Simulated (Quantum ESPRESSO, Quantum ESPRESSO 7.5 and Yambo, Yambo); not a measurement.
# P (puckered monolayer): bands and cutoff in G0W0 with Yambo

Aim: raise bands and screening cutoff together for P (puckered monolayer) and follow gap.

Method: PBE and many-body steps on it, plane waves, in Quantum ESPRESSO 7.5 and Yambo 5.3.0.

## (1) Set-up

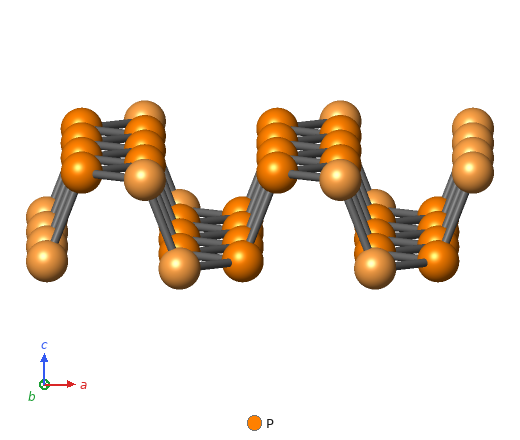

Start, viewed nearly edge on; phosphorus orange. 2×3×1 cells are drawn. Some periodic images of atoms are drawn too.

The cell holds 4 atoms: 4 P. Its edges and angles: a = 4.626 Å, b = 3.304 Å, c = 14.000 Å, α = 90.0°, β = 90.0°, γ = 90.0°. Vacuum lies along c.

The structure was relaxed with PBE. The runs that relaxed it are not among those shown.

## (2) Empty states on the mesh, 4×6×1 mesh, 294 bands

This step: Quantum ESPRESSO 7.5; DFT, PBE, plane waves, norm-conserving pseudopotentials.

The sums over transitions need many empty states on a uniform mesh; this step solves for them.

The input, pw.in:

```
&control
  calculation = 'nscf'
  prefix = 'x'
  outdir = 'o'
  pseudo_dir = 'pseudo'
/
&system
  ibrav = 0
  nat = 4
  ntyp = 1
  ecutwfc = 36.0
  nbnd = 294
  force_symmorphic = .true.
/
&electrons
  conv_thr = 1e-9
  electron_maxstep = 80
  diago_full_acc = .true.
  diago_thr_init = 5e-6
/
ATOMIC_SPECIES
  P 30.974 P.upf
CELL_PARAMETERS angstrom
  4.6261974460 0.0000000000 0.0000000000
  0.0000000000 3.3043566150 0.0000000000
  0.0000000000 0.0000000000 14.0000000000
ATOMIC_POSITIONS crystal
  P 0.0887347685 0.0000000000 0.5752704305
  P 0.4112652315 0.5000000000 0.5752704305
  P 0.5887347685 0.5000000000 0.4247295489
  P 0.9112652315 0.0000000000 0.4247295489
K_POINTS automatic
  4 6 1 0 0 0
```

Command:

```console
OMP_NUM_THREADS=1 mpirun -n 4 pw.x -nk 4 -in pw.in > pw.out
```

What it wrote:

```text
Program PWSCF v.7.5 starts

     This program is part of the open-source Quantum ESPRESSO suite
     for quantum simulation of materials; please cite
         "P. Giannozzi et al., J. Phys.:Condens. Matter 21 395502 (2009);
         "P. Giannozzi et al., J. Phys.:Condens. Matter 29 465901 (2017);
         "P. Giannozzi et al., J. Chem. Phys. 152 154105 (2020);
     in publications or presentations arising from this work. More details at

     Atomic positions and unit cell read from directory:
     o/x.save/

     Message from routine setup:
[...]
22.7105  23.3854  23.6390  24.1293  24.4335  24.6991  24.8971  25.0246
     [... 25 further rows ...]
    66.0135  66.4106  66.7575  66.7824  66.9915  67.1040  67.1890  67.3134
    67.5269  67.7291  67.8699  68.1647  68.1972  68.2585

          k = 0.0000-0.7000 0.0000 (  5320 PWs)   bands (ev):

     [... further k-points ...]

     highest occupied, lowest unoccupied level (ev):    -0.7369    0.1699

     XML data file, pseudopotentials, collected wavefunctions

=------------------------------------------------------------------------------=
   JOB DONE.
=------------------------------------------------------------------------------=
```

Wall time 65 s (4 MPI ranks of Arm Neoverse V1, shared host); peak memory 0.76 GiB; 4.3 min of CPU time.

Numbers from this step:

```yaml
gap: 0.9068 eV
k_of_the_valence_top: 0, 0, 0
k_of_the_conduction_bottom: 0, 0, 0
least_direct_gap: 0.9068 eV
k_points_computed: 12
lowest_point_of_the_top_converged_band_above_the_valence_top: 67.4032 eV
```

On this mesh the gap is 0.907 eV.

The density comes from a self-consistent run that is not shown.

## (3) Conversion and set-up

This step: Yambo 5.3.0; conversion and set-up on PBE, plane waves, norm-conserving pseudopotentials.

The states are converted to the many-body program's format and the q mesh is built.

Command:

```console
(cd o/x.save; p2y > p2y.log; mv SAVE ../..); yambo > setup.log
```

What it wrote:

```text
 Yambo, version 5.3.0

 [02] CORE Variables Setup
 =========================

  [02.01] Unit cells
  ==================

  Cell kind             :  Unknown
  Atoms in the cell     :  P
  number of P  atoms    :   4

  List of atomic masses
  Mass of P     :  30.97400

  List of atomic coordinates    : [cc]
  P1       :   0.77574   0.00000  15.21945  order 1
  P2       :   3.59538   3.12216  15.21945  order 2
  P3       :   5.14686   3.12216  11.23672  order 3
  P4       :   7.96650   0.00000  11.23672  order 4

  Alat factors          :   8.74225   6.24433  26.45617 [a.u.]
[...]
K/Q-points units:
 rlu = crystal or reduced units; cc = cartesian coordinates; iku = interal k-units

 Q [ 1]         [rlu]:  0.000000  0.000000  0.000000
 Q [ 2]         [rlu]:  0.000000  0.166667  0.000000
 Q [ 3]         [rlu]:  0.000000  0.333333  0.000000
[...]
Q [ 8]         [rlu]:  0.250000 -0.500000  0.000000
 Q [ 9]         [rlu]: -0.500000  0.000000  0.000000
 Q [10]         [rlu]: -0.500000  0.166667  0.000000
 Q [11]         [rlu]: -0.500000  0.333333  0.000000
 Q [12]         [rlu]: -0.500000 -0.500000  0.000000

  [03.01] X indexes
  =================

   [03.01.01] Sigma indexes
   ========================

 [06] Game Over & Game summary
```

## (4) 68 bands, 95.2 eV

Now the one-shot GW correction: screening in the RPA, then the self-energy of the levels asked for.

This step: G0W0 on PBE, plane waves, norm-conserving pseudopotentials.

The input, gw1.in:

```
HF_and_locXC
gw0
dyson
ppa
em1d
rim_cut
rim_w
RandQpts= 3000000
RandGvec= 100 RL
CUTGeo= "slab z"
RandGvecW= 9 RL
EXXRLvcs= 36 Ry
VXCRLvcs= 144 Ry
Chimod= "HARTREE"
% BndsRnXp
 1 | 68 |
%
NGsBlkXp= 7 Ry
% LongDrXp
 1 | 1 | 0 |
%
% GbndRnge
 1 | 68 |
%
DysSolver= "n"
ExtendOut
PPAPntXp= 27.21138 eV
% QPkrange
 1 | 1 | 9 | 12 |
%
```

Command:

```console
OMP_NUM_THREADS=1 mpirun -n 4 yambo -F gw1.in -J gw1 -C gw1 > gw1.log
```

What it wrote:

```text
 Yambo, version 5.3.0

 [02] CORE Variables Setup
 =========================

  [... cell, symmetries and grids as in the set-up ...]

  [02.05] Energies & Occupations
  ==============================

  [X] === General ===
  [X] Electronic Temperature                        :  0.000000  0.000000 [eV K]
  [X] Bosonic    Temperature                        :  0.000000  0.000000 [eV K]
  [X] Finite Temperature mode                       : no
  [X] El. density                                   :  0.93452E+23 [cm-3]
  [X] Fermi Level                                   : -0.736863 [eV]

  [X] === Gaps and Widths ===
  [X] Conduction Band Min                           :  0.906761 [eV]
  [X] Valence Band Max                              :  0.000000 [eV]
  [X] Filled Bands                                  :  10
  [X] Empty Bands                                   :   11  294
  [X] Direct Gap                                    :  0.906761 [eV]
  [X] Direct Gap localized at k                     :  1
  [X] Indirect Gap                                  :  0.906761 [eV]
  [X] Indirect Gap between kpts                     :  1  1
  [X] Last valence band width                       :  1.927019 [eV]
  [X] 1st conduction band width                     :  1.895552 [eV]

 [03] Transferred momenta grid and indexing
 ==========================================

 IBZ Q-points                                      :  12
 BZ  Q-points                                      :  24

 K/Q-points units:
 rlu = crystal or reduced units; cc = cartesian coordinates; iku = interal k-units

 Q [ 1]         [rlu]:  0.000000  0.000000  0.000000
 Q [ 2]         [rlu]:  0.000000  0.166667  0.000000
 Q [ 3]         [rlu]:  0.000000  0.333333  0.000000
 Q [ 4]         [rlu]:  0.000000 -0.500000  0.000000
 Q [ 5]         [rlu]:  0.250000  0.000000  0.000000
 Q [ 6]         [rlu]:  0.250000  0.166667  0.000000
 Q [ 7]         [rlu]:  0.250000  0.333333  0.000000
 Q [ 8]         [rlu]:  0.250000 -0.500000  0.000000
 Q [ 9]         [rlu]: -0.500000  0.000000  0.000000
 Q [10]         [rlu]: -0.500000  0.166667  0.000000
 Q [11]         [rlu]: -0.500000  0.333333  0.000000
 Q [12]         [rlu]: -0.500000 -0.500000  0.000000

 [04] Coloumb potential Random Integration (RIM)
 ===============================================

 Performing RIM of v_slab

  [04.01] RIM initialization
  ==========================

  * Diagonal components only detected *

  8 x (sBL volume)        :  0.057251 [a.u.]
  sBZ random points       :  3000000
  Points outside the sBZ  :  24001885
  RL volume               :  0.171753 [a.u.]
  Integrated volume       :  0.171739 [a.u.]

  [04.02] RIM integrals
  =====================

  Gamma point sphere radius             :  0.043799 [a.u.]
  Points outside the sphere             :  2398566
  [Int_sBZ(q=0) 1/q^2]*(Vol_sBZ)^(-1/3) =:  7.478335
                                 should be <:  7.795600

  Summary of Coulomb integrals for non-metallic bands |Q|[au] RIM/Bare

  Q [1] 0.100000E-4 0.959302 * Q [2] 0.167704 0.969668
  Q [5] 0.179679 1.015114 * Q [6] 0.245782 1.037537
  Q [3] 0.335408 1.021472 * Q [9] 0.359358 1.032119
  Q [7] 0.380503 1.024585 * Q [10] 0.396563 1.028731
  Q [11] 0.491565 1.019804 * Q [4] 0.503111 1.015563
  Q [8] 0.534234 1.015048 * Q [12] 0.618271 1.012660
  Non-periodic chartesian directions : none
  Optical renormalization            :  26.45617 [au]
  Polarizability dimension           : length

 [05] Coloumb potential CutOffslab
 =================================

 Cut directionsZ
 Slab Cutoff:Z
 Symmetry test passed : yes

 [06] Dipoles
 ============

  [06.01] Setup: observables and procedures
  =========================================

  [WARNING] [x,Vnl] slows the Dipoles computation. To neglect it rename the ns.kb_pp file

 [07] Dynamic Dielectric Matrix (PPA)
 ====================================

 [WR./gw1//ndb.pp]---------------------------------------------------------------
  Brillouin Zone Q/K grids (IBZ/BZ)                :  12  24  12  24
[...]
X matrix size                                    :   469
  X band range                                     :    1   68
  X e/h energy range                               : -1.000000 -1.000000 [eV]
  X Time ordering                                  : R
  X Hxc Kernel                                     : HARTREE
  X Drude frequency                                :  0.000000  0.000000
  X poles                                          :  100.0000 [o/o]
  RL vectors in the sum                            :   6937
  [r,Vnl] included                                 : yes
  Field direction                                  :  0.707107E-5  0.707107E-5   0.00000
  BZ energy Double Grid                            : no
  BZ energy DbGd points                            : 0
  BZ Q point size factor                           : -1.000000
  X Optical Averaged directions                    : none

 [08] Local Exchange-Correlation + Non-Local Fock
 ================================================

 [VXC] Plane waves :   42135
 [EXS] Plane waves :   5277

 QP @ state[ 1 ] K range:  1  1
 QP @ state[ 1 ] b range:   9  12

 [xc] Functional : Perdew, Burke & Ernzerhof(X)+Perdew, Burke & Ernzerhof(C)
 [xc] LIBXC used to calculate xc functional
  PP Number of Atomic Species                      :  1
  NLCC RL compoments                               :   42135
  PP Number of Atomic Species                      :  1
  NLCC RL compoments                               :   42135

 [xc] E_xc :  -6.689322 [Ha]
      E_xc :  -13.37864 [Ry]

  Local XC kind (lXC) : Perdew, Burke & Ernzerhof(X)+Perdew, Burke & Ernzerhof(C)
  Non-Local XC kind (nlXC) : Hartree-Fock

  Corrections @ K [1] :  [eV]
 <9|nlXC|9> = -13.05205 -0.14311E-16 <9|lXC|9> = -10.56776 -0.18882E-15
 <10|nlXC|10> = -13.27522 -0.88081E-17 <10|lXC|10> = -11.64948 -0.18882E-15
 <11|nlXC|11> = -6.378323  0.12226E-19 <11|lXC|11> = -9.945842  0.37763E-15
 <12|nlXC|12> = -6.527958  0.16109E-17 <12|lXC|12> = -10.94050 -0.11360E-30

 [09] Dyson equation: Newton solver
 ==================================

  [09.01] RIM-W interpolation
  ===========================

  [WARNING] RIM-W works only for 2D semiconductors with slab cutoff
  Found compatible q grid: 2D
  q_min[ 1 ]:  0.250000  0.000000  0.000000 [rlu]
   0.250000  0.000000  0.000000 [iku]
  q_min[ 2 ]:  0.000000  0.166667  0.000000 [rlu]
   0.000000  0.166667  0.000000 [iku]
  G-vectors :   9
  G-vectors loaded:   83
  Number of interpolated frequencies:  2

  Evaluating coefficients q = 0
  Evaluating coefficients q = 0

  [09.02] RIM-W integrals
  =======================

  8 x (sBL volume)        :  0.057251 [a.u.]
  sBZ random points       :  3000000
  Points outside the sBZ  :  24001885
  RL volume               :  0.171753 [a.u.]
  Integrated volume       :  0.171739 [a.u.]

  [09.03] RIM integrals
  =====================

  Comparison between head Wc = W - v averages: < Wc > [au] RIM-W/RIM

   < -Wc [Q = 1] > 0.424155E-1 0.632793E-4 * < -Wc [Q = 2] > 0.006920 0.006782
   < -Wc [Q = 3] > 0.001378 0.001358 * < -Wc [Q = 4] > 0.482367E-3 0.478156E-3
   < -Wc [Q = 5] > 0.006326 0.006149 * < -Wc [Q = 6] > 0.003080 0.002933
   < -Wc [Q = 7] > 0.985042E-3 0.962537E-3 * < -Wc [Q = 8] > 0.400908E-3 0.396465E-3
   < -Wc [Q = 9] > 0.001186 0.001162 * < -Wc [Q = 10] > 0.905121E-3 0.886219E-3
   < -Wc [Q = 11] > 0.490843E-3 0.481107E-3 * < -Wc [Q = 12] > 0.256241E-3 0.252298E-3

  Comparison between head Wc = W - v averages: < Wc > [au] RIM-W/RIM

   < -Wc [G = 1,G`=0] > 0.424155E-1 0.632793E-4 * < -Wc [G = 2,G`=0] >-0.001639 0.000000
   < -Wc [G = 3,G`=0] >-0.001639 0.000000 * < -Wc [G = 4,G`=0] > 0.127443E-4  0.00000
   < -Wc [G = 5,G`=0] > 0.127443E-4  0.00000 * < -Wc [G = 6,G`=0] > 0.113366E-3  0.00000
   < -Wc [G = 7,G`=0] > 0.113366E-3  0.00000 * < -Wc [G = 8,G`=0] > 0.78236E-11  0.0000
   < -Wc [G = 9,G`=0] > 0.79029E-11  0.0000

 [10] G0W0 (W PPA)
 =================

 [  GW  ] Bands range     :    1   68
 [GW/PPA] G damping       :  0.100000 [eV]

 QP @ state[ 1 ] K range:  1  1
 QP @ state[ 1 ] b range:   9  12

  Sc/G bands                                       :    1   68
  Sc/G damping                                     :  0.100000 ev
  Sc bands terminator                              : no
  Sx RL components                                 :   5277

  QP @ state[ 1 ] K range                          :  1  1
  QP @ state[ 1 ] b range                          :   9  12
  GF energies kind                                 : Perdew, Burke & Ernzerhof(X)+Perdew, Burke & Ernzerhof(C)
  GF WF`s kind                                     : Perdew, Burke & Ernzerhof(X)+Perdew, Burke & Ernzerhof(C)
  Xs energies kind                                 : Perdew, Burke & Ernzerhof(X)+Perdew, Burke & Ernzerhof(C)
  Xs WF`s kind                                     : Perdew, Burke & Ernzerhof(X)+Perdew, Burke & Ernzerhof(C)

 [14] Game Over & Game summary
```

Numbers from this step:

| Quantity | Value |
| --- | --- |
| G0W0 gap on the points computed | 1.973 eV |
| starting gap on the mesh | 0.9068 eV |
| k of the valence top | 0, 0, 0 |
| k of the conduction bottom | 0, 0, 0 |
| least direct G0W0 gap on the computed points | 1.973 eV |
| Z at the valence top | 0.7212 |
| Z at the conduction bottom | 0.7300 |

The gap on the mesh goes from 0.91 eV to 1.97 eV, a correction of +1.07 eV.

(Continued in part 2 of 2.)

[Paths, hosts, dates, memory and timing lines, banners, echoed tables and standing remarks are left out of the program output.]

[Logs are printed without paths, hosts, clocks, repeated set-up lines and the standing remarks that a program may print on its own settings, such as how far it seeks lower states.]

[Runs of the session that timed out or met a known fault of the program may be left out.]

[Hosts, paths, dates, database ids (printed as entryN), source tags and the programs' standing remarks are cut or masked in the printed files.]
